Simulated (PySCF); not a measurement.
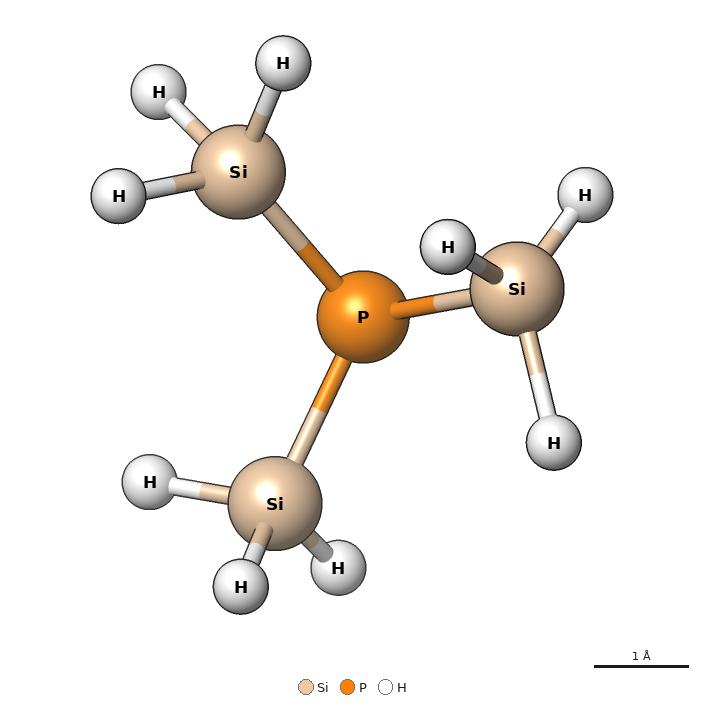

A ball-and-stick model of a molecule. Every bond is drawn as one stick, whatever its order.

Geometry: a frame of a GFN2-xTB molecular-dynamics simulation, not a minimum.

Description:

It has 13 atoms: 9 hydrogen, 1 phosphorus and 3 silicon (H9PSi3). As SMILES it reads `[SiH3]P([SiH3])[SiH3]`. It has no ring. Among its groups: Si–H bond. Coordination, clear cases only: 1 P trigonal pyramidal.

Time and hardware: the PBE0/pcSseg-1 NMR shielding run behind this (13 atoms in its input) took 33 s (wall time) on one thread (processor not recorded).
